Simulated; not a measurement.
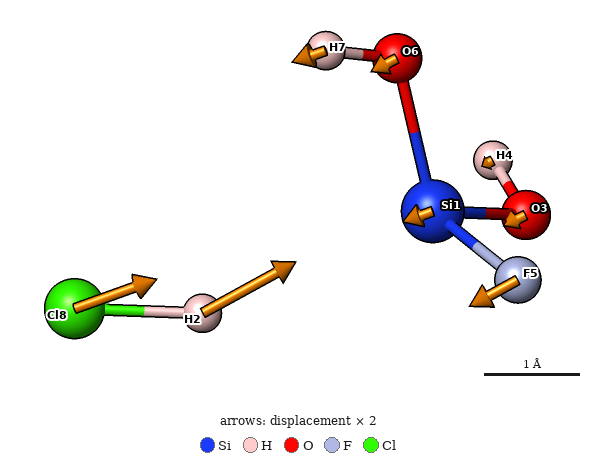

A relaxation of SiH3O2ClF (multiplicity 2). The starting structure is drawn; orange arrows show the displacements, magnified 2 times. The two geometries are superimposed by the best rigid fit.

A ball-and-stick model, seen from a free direction.

The run was meant to prepare an end point of a later path (reaction) calculation, from a guessed geometry; whether the relaxed structure still is that end point isn't judged here.

Level of theory: UKS PBE-D4/cc-pVDZ.

The input:
```yaml
crystal:
  periodic: [false, false, false]
  atoms:
    - { symbol: Si, position_ang: [0.091277, -0.00806, -0.200681] }
    - { symbol: H, position_ang: [0.068806, 0.178902, 2.446474] }
    - { symbol: O, position_ang: [1.560859, -0.030804, -1.024695] }
    - { symbol: H, position_ang: [2.060632, -0.855485, -0.854242] }
    - { symbol: F, position_ang: [-0.753186, 1.251937, -0.864202] }
    - { symbol: O, position_ang: [-0.680189, -1.496676, -0.424334] }
    - { symbol: H, position_ang: [-1.407495, -1.639927, 0.215344] }
    - { symbol: Cl, position_ang: [-0.242004, -0.261987, 3.684835] }
magnetization:
  spin_polarized: true
  initial_magnetization: 1
basis:
  gaussian: { orbitals: cc-pVDZ }
hamiltonian:
  xc: pbe
  dispersion: d4
relax:
  f_tol: 0.03
  max_steps: 50
```

Command:
```bash
dft run input.yaml --threads 4 --pin off --max-ram 5120MiB --backend cpu --events-out ev --progress --plain --runs-dir out
```

What did the optimiser do to the structure, and how much energy did it gain?

Answer. H2 moves most after the best rigid fit: 0.57 Å. Largest moves by element: H 0.57 Å, Cl 0.48 Å, F 0.30 Å, Si 0.18 Å, O 0.16 Å. Near-neighbour distances that change, for instance: Si1–H2 2.654 → 1.914 Å, Si1–Cl8 3.908 → 3.273 Å, H2–Cl8 1.351 → 1.423 Å, Si1–O6 1.691 → 1.681 Å. The energy falls by 2.34 kcal/mol in 6 geometry steps. Largest force component: 0.65 eV/Å at the start, 0.025 eV/Å at the end.

Limits of the set-up: the start holds two separate molecules, 2.7 Å apart at their closest, whose relative position is a soft coordinate.

The PBE-D4/cc-pVDZ relaxation behind this (8 atoms in its input) took 5.5 s on 4 threads of Intel Xeon 6975P-C (Granite Rapids), with a peak memory of 0.19 GiB. The host was shared, so the time is rough. The program was a development build.
